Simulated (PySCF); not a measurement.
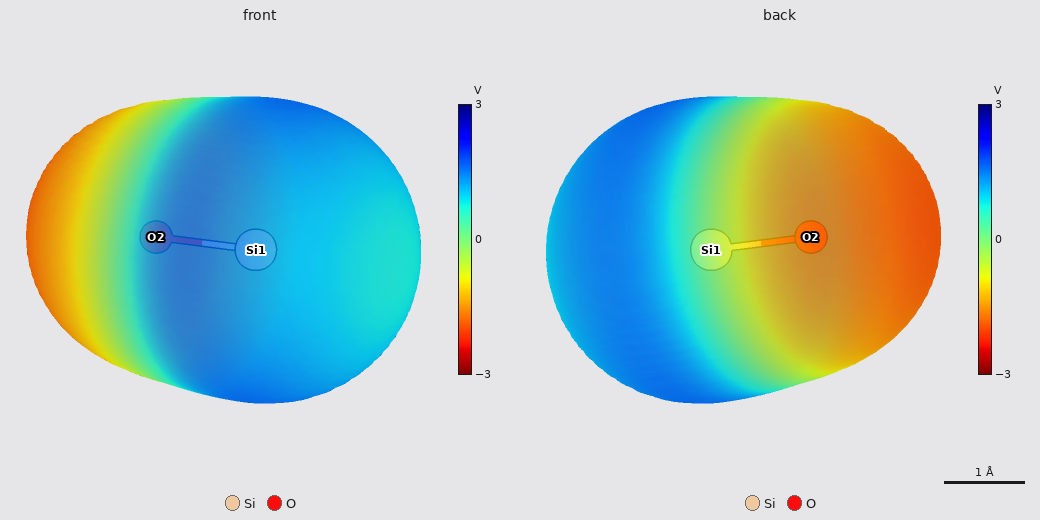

The picture shows: SiO. The electrostatic potential painted on the density surface at 0.002 e/bohr³, seen from the front and from behind; red is negative and blue positive.

Level of theory: PBE0/def2-TZVP, non-relativistic Hamiltonian with scalar-relativistic core potentials where named, at a bond length of 1.511 Å (PySCF).

Q: Where is the surface potential most negative and most positive?

A: The most negative region (about −2.0 V) lies over O2, the most positive (about +1.6 V) over Si1. O2 is a likely acceptor of a hydrogen bond.
